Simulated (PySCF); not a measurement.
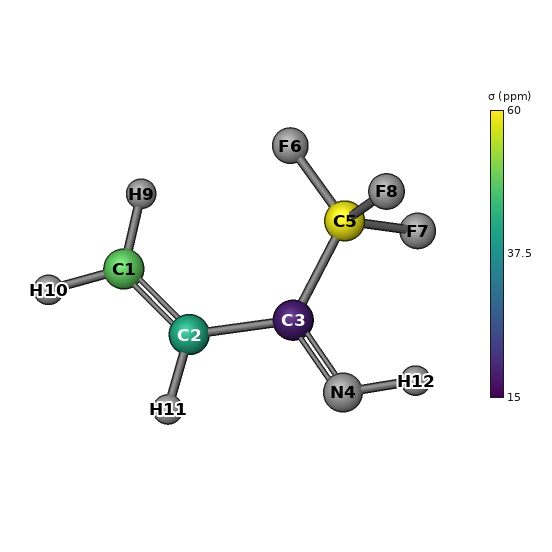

Atoms are coloured by their isotropic NMR shieldings (C only, the others grey). Geometry: an image of a reaction path computed with GFN2-xTB, not a minimum. Level of theory: GIAO PBE0/pcSseg-1 NMR shielding, non-relativistic, gas phase (PySCF 2.14.0).

Question: Which C atom is the most shielded (lowest chemical shift)?

Answer: C5 (58.7 ppm).

Question: Which C atom is the least shielded (highest chemical shift)?

Answer: C3 (18.8 ppm).

Question: How wide is the range of C shifts?

Answer: 39.9 ppm.

List the isotropic NMR shieldings of the C atoms.

```csv
atom,σ (ppm)
C1,49.0
C2,42.5
C3,18.8
C5,58.7
```

The PBE0/pcSseg-1 NMR shielding run behind this (12 atoms in its input) took 14 s (wall time) on one thread of Arm Neoverse V1, with a peak memory of 0.74 GiB. The host was shared, so the time is rough.
